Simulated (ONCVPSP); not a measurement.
**Gd, ONCV: a sweep of the dvloc0**

Aim: generate and test one potential in full, then change the dvloc0 and see what happens to hardness, ghosts and transferability.

Method: ONCVPSP 4.0.1, BLYP, scalar-relativistic.

1 further run of the same task is left out (it didn't finish).

**1. The atom and the settings**

Typed settings, in words:

```
element                 : gadolinium (Gd, Z = 64)
type                    : optimised norm-conserving Vanderbilt (ONCV)
frozen core             : [Kr]
valence charge          : 28
reference configuration : 4d10 4f7 5s2 5p6 5d1 6s1 (charge +1)
partial waves           : 5s+6s: rc 1.95 bohr, ncon 4, nbas 7, qcut 6.4 1/bohr, 2 projectors; 5p: rc 1.80 bohr, ncon 5, nbas 9, qcut 3.9 1/bohr, 3 projectors, debl 1.1 Ha; 4d+5d: rc 0.90 bohr, ncon 4, nbas 9, qcut 20.5 1/bohr, 2 projectors; 4f: rc 1.05 bohr, ncon 4, nbas 8, qcut 13.6 1/bohr, 2 projectors, debl 1.1 Ha
local potential         : polynomial inside 0.90 bohr (lpopt 5, dvloc0 1 Ha)
core correction         : Teter function, fcfact 2, rcfact 1.3
```

The nodes and maxima of the atom's own shells, from an earlier all-electron run, set the scale for the radii.

All-electron outer shells of the reference configuration (BLYP, scalar-relativistic, ld1.x):

| shell | level (eV) | outermost node (bohr) | outermost maximum (bohr) |
| --- | --- | --- | --- |
| 4p | -282.40 | 0.29 | 0.54 |
| 4d | -153.79 | 0.27 | 0.56 |
| 5s | -55.90 | 0.65 | 1.20 |
| 5p | -33.39 | 0.70 | 1.35 |
| 4f | -14.84 | – | 0.56 |
| 6s | -9.29 | 1.60 | 3.21 |
| 5d | -8.32 | 0.79 | 1.95 |
| 6p | -5.71 | 1.90 | 4.07 |

**2. Generation of the first potential**

Contents of Gd.dat:

```
# ATOM AND REFERENCE CONFIGURATION
# atsym  z   nc   nv     iexc    psfile
  Gd 64.00    8    6  -106131      upf
#
#   n    l    f
    1    0    2.00
    2    0    2.00
    2    1    6.00
    3    0    2.00
    3    1    6.00
    3    2   10.00
    4    0    2.00
    4    1    6.00
    4    2   10.00
    4    3    7.00
    5    0    2.00
    5    1    6.00
    5    2    1.00
    6    0    1.00
#
# PSEUDOPOTENTIAL AND OPTIMIZATION
# lmax
    3
#
#   l,   rc,      ep,       ncon, nbas, qcut
    0    1.95    0.00    4    7    6.40
    1    1.80    0.00    5    9    3.90
    2    0.90    0.00    4    9   20.50
    3    1.05    0.00    4    8   13.60
#
# LOCAL POTENTIAL
# lloc, lpopt,  rc(5),   dvloc0
    4    5    0.90    1.00
#
# VANDERBILT-KLEINMAN-BYLANDER PROJECTORs
# l, nproj, debl
    0    2    2.70
    1    3    1.10
    2    2    2.80
    3    2    1.10
#
# MODEL CORE CHARGE
# icmod, fcfact, rcfact
    3    2.00    1.30
#
# LOG DERIVATIVE ANALYSIS
# epsh1, epsh2, depsh
   -7.00    5.00    0.04
#
# OUTPUT GRID
# rlmax, drl
    6.00    0.01
#
# TEST CONFIGURATIONS
# ncnf
    4
# nvcnf
#   n    l    f
    6
    4    2   10.00
    4    3    7.00
    5    0    2.00
    5    1    6.00
    5    2    1.00
    6    0    2.00
#
    6
    4    2   10.00
    4    3    7.00
    5    0    2.00
    5    1    6.00
    5    2    1.00
    6    0    0.00
#
    6
    4    2   10.00
    4    3    7.00
    5    0    2.00
    5    1    6.00
    5    2    0.00
    6    0    0.00
#
    6
    4    2   10.00
    4    3    7.00
    5    0    1.00
    5    1    6.00
    5    2    1.00
    6    0    2.00
#
```

Started as:

```console
$ oncvpsp.x < Gd.dat > Gd.out
```

What the program wrote to Gd.out (without the consistency checks and plot data):

```text
ONCVPSP  (Optimized Norm-Conservinng Vanderbilt PSeudopotential)
scalar-relativistic version 4.0.1

#   n    l    f        energy (Ha)
    1    0    2.00    -1.8417727E+03
    2    0    2.00    -3.0429228E+02
    2    1    6.00    -2.7081071E+02
    3    0    2.00    -6.7626566E+01
    3    1    6.00    -5.7256999E+01
    3    2   10.00    -4.3570010E+01
    4    0    2.00    -1.3795902E+01
    4    1    6.00    -1.0377977E+01
    4    2   10.00    -5.6518486E+00
    4    3    7.00    -5.4520192E-01
    5    0    2.00    -2.0541714E+00
    5    1    6.00    -1.2271086E+00
    5    2    1.00    -3.0563779E-01
    6    0    1.00    -3.4128201E-01

Reference configufation results
  iterations    37
  all-electron total energy (Ha)   -1.12717005D+04

Begin loop to  construct optimized pseudo wave functions
and semi-local pseudopoentials for all angular momenta

Calculating optimized projector #   1

 for l=   0

    Fraction of norm inside rc  0.910672
    Optimizing pswf for qcut=   6.40 a_B^-1,  ecut=  20.50 Ha
    Residual kinetic energy error=  2.41D-06 Ha

    Energy error per electron        Cutoff
         Ha          eV             Ha
         0.01000     0.27211       11.20
         0.00100     0.02721       14.59
         0.00010     0.00272       17.05
         0.00001     0.00027       19.47

Calculating optimized projector #   2

 for l=   0

    Fraction of norm inside rc  0.058046
    Optimizing pswf for qcut=   6.40 a_B^-1,  ecut=  20.50 Ha
    Residual kinetic energy error=  2.49D-06 Ha

    Energy error per electron        Cutoff
         Ha          eV             Ha
         0.01000     0.27211        9.00
         0.00100     0.02721       13.41
         0.00010     0.00272       16.50
         0.00001     0.00027       19.23

WARNING wellstate: negative energy specified for n= 6 l=  1
WARNING scattering state with energy  0.25000000
WARNING will be used for the first projector

   Wellstate for l =  1  n =  6
     eigenvalue =   0.2500
     asymptotic potential =   0.7500
     half-point radius =  3.1162

   Wellstate for l =  1  n =  7
     eigenvalue =   1.3500
     asymptotic potential =   1.8500
     half-point radius =  3.7963

Calculating optimized projector #   1

 for l=   1

    Fraction of norm inside rc  0.715578
    Optimizing pswf for qcut=   3.89 a_B^-1,  ecut=   7.56 Ha
    Residual kinetic energy error=  8.38D-03 Ha

    Energy error per electron        Cutoff
         Ha          eV             Ha
         0.01000     0.27211        5.92
         0.00100     0.02721       62.88
         0.00010     0.00272       78.94
         0.00001     0.00027       87.22

Calculating optimized projector #   2

 for l=   1

    Fraction of norm inside rc  0.117743
    Optimizing pswf for qcut=   3.89 a_B^-1,  ecut=   7.56 Ha
    Residual kinetic energy error=  4.08D-03 Ha

    Energy error per electron        Cutoff
         Ha          eV             Ha
         0.01000     0.27211        5.29
         0.00100     0.02721       14.62
         0.00010     0.00272       45.29
         0.00001     0.00027       92.08

Calculating optimized projector #   3

 for l=   1

    Fraction of norm inside rc  0.072061
    Optimizing pswf for qcut=   3.89 a_B^-1,  ecut=   7.56 Ha
    Residual kinetic energy error=  5.38D-03 Ha

    Energy error per electron        Cutoff
         Ha          eV             Ha
         0.01000     0.27211        5.80
         0.00100     0.02721       14.68
         0.00010     0.00272       38.85
         0.00001     0.00027       89.88

Calculating optimized projector #   1

 for l=   2

    Fraction of norm inside rc  0.868509
    Optimizing pswf for qcut=  20.52 a_B^-1,  ecut= 210.59 Ha
    Residual kinetic energy error=  1.47D-08 Ha

    Energy error per electron        Cutoff
         Ha          eV             Ha
         0.01000     0.27211       96.32
         0.00100     0.02721      120.26
         0.00010     0.00272      141.99
         0.00001     0.00027      161.10

Calculating optimized projector #   2

 for l=   2

    Fraction of norm inside rc  0.025236
    Optimizing pswf for qcut=  20.52 a_B^-1,  ecut= 210.59 Ha
    Residual kinetic energy error=  5.09D-10 Ha

    Energy error per electron        Cutoff
         Ha          eV             Ha
         0.01000     0.27211       69.48
         0.00100     0.02721       95.52
         0.00010     0.00272      119.77
         0.00001     0.00027      141.80

   Wellstate for l =  3  n =  5
     eigenvalue =   0.5548
     asymptotic potential =   1.0548
     half-point radius =  3.9120

Calculating optimized projector #   1

 for l=   3

    Fraction of norm inside rc  0.736679
    Optimizing pswf for qcut=  13.60 a_B^-1,  ecut=  92.52 Ha
    Residual kinetic energy error=  1.78D-03 Ha

    Energy error per electron        Cutoff
         Ha          eV             Ha
         0.01000     0.27211       82.96
         0.00100     0.02721      115.77
         0.00010     0.00272      245.52
         0.00001     0.00027      335.33

Calculating optimized projector #   2

 for l=   3

    Fraction of norm inside rc  0.043160
    Optimizing pswf for qcut=  13.60 a_B^-1,  ecut=  92.52 Ha
    Residual kinetic energy error=  2.48D-04 Ha

    Energy error per electron        Cutoff
         Ha          eV             Ha
         0.01000     0.27211       71.32
         0.00100     0.02721       85.15
         0.00010     0.00272      101.65
         0.00001     0.00027      185.40

Construct Vanderbilt / Kleinmman-Bylander projectors

B matrix Hermiticity error, ll=   0
   1   2    1.6333E-04

  Orthonormal projector coefficients  1.6331E+01  1.3307E+00

B matrix Hermiticity error, ll=   1
   1   2    1.7779E-04
   1   3   -2.6604E-04
   2   3    6.6083E-05

  Orthonormal projector coefficients  1.0844E+02  1.4405E+01  2.3918E+00

B matrix Hermiticity error, ll=   2
   1   2    1.1860E-03

  Orthonormal projector coefficients -7.8159E+00 -1.5101E+00

B matrix Hermiticity error, ll=   3
   1   2    1.8479E-04

  Orthonormal projector coefficients -1.9261E+01 -7.6849E+00

Model core correction analysis
  based on d2Exc/dn_idn_j

d2excae - all-electron derivatives

   -3.104831D-02   -2.202911D-02   -6.658575D-03   -4.248910D-03
   -1.191389D-03   -7.016647D-04
   -2.202917D-02   -1.967083D-02   -1.200780D-02   -9.079897D-03
   -3.549180D-03   -1.495685D-03
   -6.658507D-03   -1.200762D-02   -2.443535D-02   -2.159058D-02
   -9.506349D-03   -2.412515D-03
   -4.248874D-03   -9.079745D-03   -2.159055D-02   -2.177170D-02
   -1.304868D-02   -4.106504D-03
   -1.191387D-03   -3.549071D-03   -9.506181D-03   -1.304847D-02
   -1.820248D-02   -1.624556D-02
   -7.016669D-04   -1.495484D-03   -2.412143D-03   -4.105373D-03
   -1.624051D-02   -2.691010D-02

d2excps - pseudofunction derivatives with no core correction

   -4.549186D-02   -3.100437D-02   -9.325675D-03   -5.444422D-03
   -1.873942D-03   -1.008876D-03
   -3.100452D-02   -2.782158D-02   -1.456824D-02   -1.058658D-02
   -3.736711D-03   -1.777146D-03
   -9.325662D-03   -1.456811D-02   -2.352030D-02   -2.110579D-02
   -9.343274D-03   -2.357909D-03
   -5.444414D-03   -1.058646D-02   -2.110575D-02   -2.150385D-02
   -1.298606D-02   -4.083123D-03
   -1.873975D-03   -3.736603D-03   -9.343102D-03   -1.298585D-02
   -1.829476D-02   -1.623196D-02
   -1.008886D-03   -1.776952D-03   -2.357525D-03   -4.081992D-03
   -1.622691D-02   -2.690501D-02

rms 2nd derivative error    3.627466E-03

rmatch, rhocmatch    0.4464  111.6462

Teter function model core charge with specified parameters

d2excps - pseudofunction derivatives with core correction

   -4.104055D-02   -3.006652D-02   -9.135198D-03   -5.371867D-03
   -1.599858D-03   -9.886793D-04
   -3.006663D-02   -2.745814D-02   -1.451865D-02   -1.056489D-02
   -3.687704D-03   -1.771411D-03
   -9.135172D-03   -1.451852D-02   -2.357097D-02   -2.110009D-02
   -9.332436D-03   -2.361657D-03
   -5.371855D-03   -1.056476D-02   -2.110004D-02   -2.150009D-02
   -1.298210D-02   -4.082443D-03
   -1.599868D-03   -3.687597D-03   -9.332264D-03   -1.298190D-02
   -1.827733D-02   -1.623085D-02
   -9.886883D-04   -1.771216D-03   -2.361284D-03   -4.081311D-03
   -1.622580D-02   -2.690527D-02

rms 2nd derivative error    2.998007E-03

Pseudoatom total energy -381.120049

Diagnostic tests using Vanderbilt-Kleinman-Bylander pseudopotentials
  1 or more projectors used as specified by nproj input data

   l    rcore       rmatch      e in        delta e   norm test  slope test

   0   1.9561131   2.0155050  -2.0541714   0.0000006   1.0001384   1.0001374
   0   1.9561131   2.0155050  -0.3412820   0.0000030   1.0000368   1.0000314

   1   1.8097568   1.8647049  -1.2271086  -0.0000052   1.0001062   1.0001208
   1   1.8097568   1.8647049   0.2500000   0.0000029   1.0002826   1.0002826
   1   1.8097568   1.8647049   1.3500000   0.0000249   1.0003434   1.0003434

   2   0.9041791   0.9316319  -5.6518486  -0.0002207   1.0004941   1.0005362
   2   0.9041791   0.9316319  -0.3056378   0.0000594   1.0002879   1.0003275

   3   1.0500355   1.0819168  -0.5452019   0.0000238   1.0003144   1.0002656
   3   1.0500355   1.0819168   0.5547981  -0.0000121   1.0005432   1.0005432

 Testing for bound ghosts
   n   l    E NL Schr. Eq   E Basis Diag.   E Cutoff

       0                      -10.713110     49.63  WARNING - GHOST(-)
   1   0       -2.054171       -2.054159     49.63
   2   0       -0.341279       -0.302274     49.63

   2   1       -1.227114       -1.227019    152.70

   3   2       -5.652069       -5.652031    543.78
   4   2       -0.305578        0.184437    543.78

   4   3       -0.545178       -0.538475    352.48

 Testing for highly-localized positive-energy ghosts
       l    <radius>/rc     E Basis Diag.   E Cutoff

       1        0.639457        6.154897    152.70  WARNING - GHOST(+)

       1        0.387280      162.904927    152.70  WARNING - GHOST(+)

Test configuration 0

   n   l     f        eae           eps        diff
   1   0  2.0000-1841.77269471
   2   0  2.0000 -304.29228374
   2   1  6.0000 -270.81071143
   3   0  2.0000  -67.62656620
   3   1  6.0000  -57.25699900
   3   2 10.0000  -43.57000966
   4   0  2.0000  -13.79590152
   4   1  6.0000  -10.37797685
   4   2 10.0000   -5.65184860   -5.65206931   -2.21D-04
   4   3  7.0000   -0.54520192   -0.54517811    2.38D-05
   5   0  2.0000   -2.05417145   -2.05417090    5.52D-07
   5   1  6.0000   -1.22710862   -1.22711383   -5.21D-06
   5   2  1.0000   -0.30563779   -0.30557839    5.94D-05
   6   0  1.0000   -0.34128201   -0.34127902    2.98D-06

    Total energies and differences
      AE_ref= -1.12717005D+04  AE_tst= -1.12717005D+04  dif=  0.00D+00
      PS_ref= -3.81120049D+02  PS_tst= -3.81120049D+02  dif=  2.22D-12
      PSP excitation error= -2.22D-12

Test configuration 1

   n   l     f        eae           eps        diff
   1   0  2.0000-1841.53634051
   2   0  2.0000 -304.05706704
   2   1  6.0000 -270.57542290
   3   0  2.0000  -67.39175342
   3   1  6.0000  -57.02217693
   3   2 10.0000  -43.33518802
   4   0  2.0000  -13.56097519
   4   1  6.0000  -10.14302178
   4   2 10.0000   -5.41689665   -5.41711830   -2.22D-04
   4   3  7.0000   -0.31047142   -0.31030258    1.69D-04
   5   0  2.0000   -1.81935933   -1.81928947    6.99D-05
   5   1  6.0000   -0.99292679   -0.99289925    2.75D-05
   5   2  1.0000   -0.08743071   -0.08740377    2.69D-05
   6   0  2.0000   -0.14645475   -0.14645115    3.60D-06

    Total energies and differences
      AE_ref= -1.12717005D+04  AE_tst= -1.12719420D+04  dif= -2.41D-01
      PS_ref= -3.81120049D+02  PS_tst= -3.81361608D+02  dif= -2.42D-01
      PSP excitation error=  6.29D-05

Test configuration 2

   n   l     f        eae           eps        diff
   1   0  2.0000-1842.05074505
   2   0  2.0000 -304.56862137
   2   1  6.0000 -271.08717092
   3   0  2.0000  -67.90193394
   3   1  6.0000  -57.53238553
   3   2 10.0000  -43.84544721
   4   0  2.0000  -14.07143282
   4   1  6.0000  -10.65357537
   4   2 10.0000   -5.92747944   -5.92779223   -3.13D-04
   4   3  7.0000   -0.82027489   -0.82052975   -2.55D-04
   5   0  2.0000   -2.32903305   -2.32911888   -8.58D-05
   5   1  6.0000   -1.49996857   -1.50001592   -4.73D-05
   5   2  1.0000   -0.55719856   -0.55709187    1.07D-04

    Total energies and differences
      AE_ref= -1.12717005D+04  AE_tst= -1.12712520D+04  dif=  4.48D-01
      PS_ref= -3.81120049D+02  PS_tst= -3.80671480D+02  dif=  4.49D-01
      PSP excitation error= -1.22D-04

Test configuration 3

   n   l     f        eae           eps        diff
   1   0  2.0000-1842.46600495
   2   0  2.0000 -304.98572101
   2   1  6.0000 -271.50437520
   3   0  2.0000  -68.31450927
   3   1  6.0000  -57.94501857
   3   2 10.0000  -44.25880934
   4   0  2.0000  -14.48393599
   4   1  6.0000  -11.06642517
   4   2 10.0000   -6.34093475   -6.34220215   -1.27D-03
   4   3  7.0000   -1.23169388   -1.23230913   -6.15D-04
   5   0  2.0000   -2.73779758   -2.73735394    4.44D-04
   5   1  6.0000   -1.89825374   -1.89799066    2.63D-04

    Total energies and differences
      AE_ref= -1.12717005D+04  AE_tst= -1.12705235D+04  dif=  1.18D+00
      PS_ref= -3.81120049D+02  PS_tst= -3.79942921D+02  dif=  1.18D+00
      PSP excitation error= -1.25D-04

Test configuration 4

   n   l     f        eae           eps        diff
   1   0  2.0000-1842.02339965
   2   0  2.0000 -304.53022312
   2   1  6.0000 -271.04976062
   3   0  2.0000  -67.85375008
   3   1  6.0000  -57.48438654
   3   2 10.0000  -43.79822989
   4   0  2.0000  -14.02531218
   4   1  6.0000  -10.60812893
   4   2 10.0000   -5.88206993   -5.88321862   -1.15D-03
   4   3  7.0000   -0.76407860   -0.76669558   -2.62D-03
   5   0  1.0000   -2.24645174   -2.24805990   -1.61D-03
   5   1  6.0000   -1.39713260   -1.39801031   -8.78D-04
   5   2  1.0000   -0.40770861   -0.40721425    4.94D-04
   6   0  2.0000   -0.38944284   -0.38952170   -7.89D-05

    Total energies and differences
      AE_ref= -1.12717005D+04  AE_tst= -1.12699167D+04  dif=  1.78D+00
      PS_ref= -3.81120049D+02  PS_tst= -3.79334444D+02  dif=  1.79D+00
      PSP excitation error= -1.84D-03
```

Wall time 6.5 s (1 thread, shared host).

The projector energies used in the p channel were -1.227, 0.250, 1.350 Ha; the program set a typed value aside.

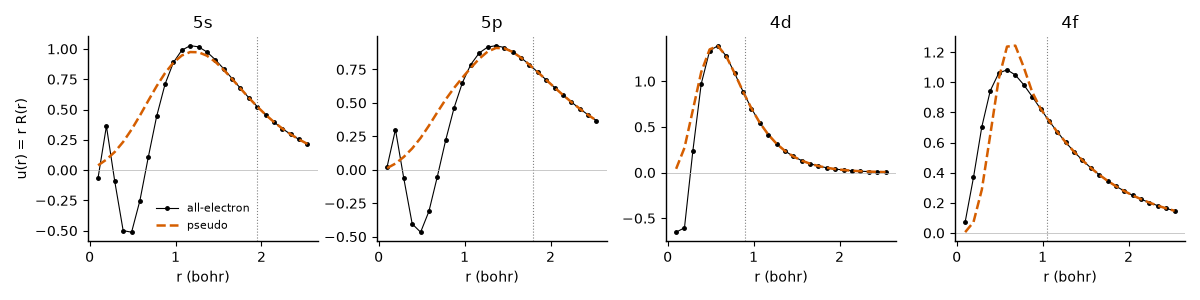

Bound waves of the atom and their pseudo partners (5s, 5p, 4d, 4f), with the matching radii dotted. The curves join 26 sampled radii, too few to resolve the innermost nodes.

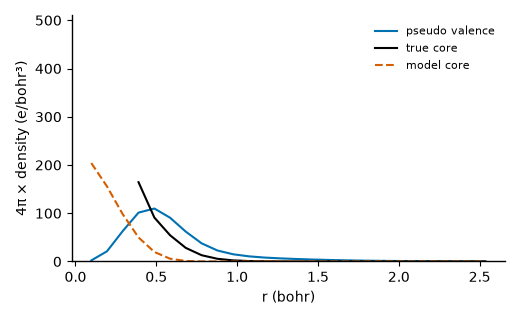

Valence density, true core and model core. The true core is left out near the nucleus, where the program caps it.

**3. Transferability, from the output's test configurations**

Excitation and ionisation energies from 4d10 4f7 5s2 5p6 5d1 6s1, with the error of the potential.

```csv
valence configuration,charge,ΔE all-electron (eV),error AE − PS (meV)
4d10 4f7 5s2 5p6 5d1 6s2,0,-6.571,+1.7
4d10 4f7 5s2 5p6 5d1 6s0,+2,12.203,-3.3
4d10 4f7 5s2 5p6 5d0 6s0,+3,32.028,-3.4
4d10 4f7 5s1 5p6 5d1 6s2,+1,48.539,-50
```

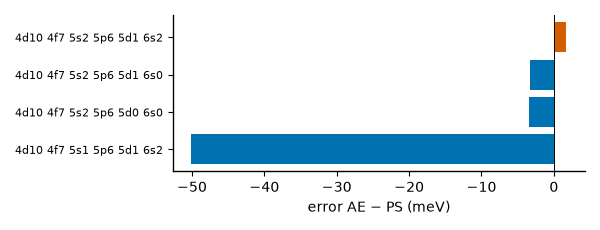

Error of the potential in each test configuration.

**4. Does it scatter like the atom?**

Taken from the files of the generation run. The phase is arctan(r·R′/R) of the radial function R, unwrapped, with energies in Ha. A pole is an energy at which the radial function vanishes at the test radius. The pseudo phase is shifted by a multiple of π to meet the all-electron one at the reference energy. Levels narrower than the energy grid can be missing from the poles. The last column is the largest difference on the grid between −0.5 and +0.5 Ha.

| channel | radius (bohr) | reference (Ha) | poles AE | poles PS | window around the reference with phases within 0.05 rad (Ha) | largest difference near zero (rad) |
| --- | --- | --- | --- | --- | --- | --- |
| s | 1.98 | -0.34 | -1.57 | -1.57 | the whole range | 0.000 |
| p | 1.83 | -1.23 | 0.01 | 0.01 | the whole range | 0.000 |
| d | 0.92 | -0.31 | -3.17 | -3.17 | the whole range | 0.000 |
| f | 1.06 | -0.55 | 1.06 | 1.06 | the whole range | 0.000 |

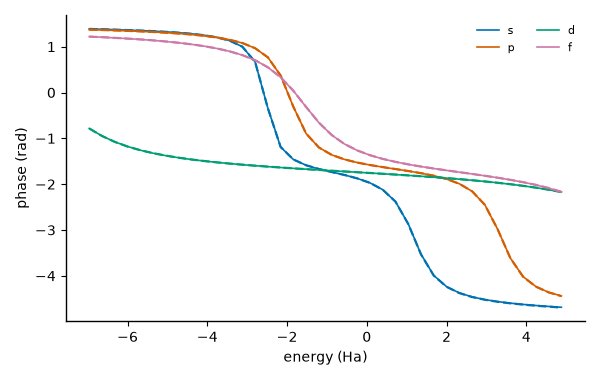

All-electron (solid) and pseudo (dashed) phases against energy.

**5. Plane-wave cutoff and ghosts**

Read off the output, the cutoffs (Ha) at which the residual kinetic energy of the hardest occupied pseudo-wave falls to 1 and 0.1 mHa per electron: 120 Ha and 246 Ha.

The program's own ghost test: GHOST(-) flagged for s at -291.5 eV; GHOST(+) flagged for p at 167.5 eV, p at 4432.9 eV.

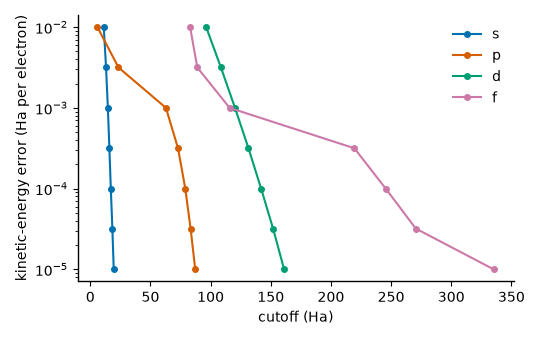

Convergence profile of the first projector's wave in each channel.

[end of part 1 of 3]
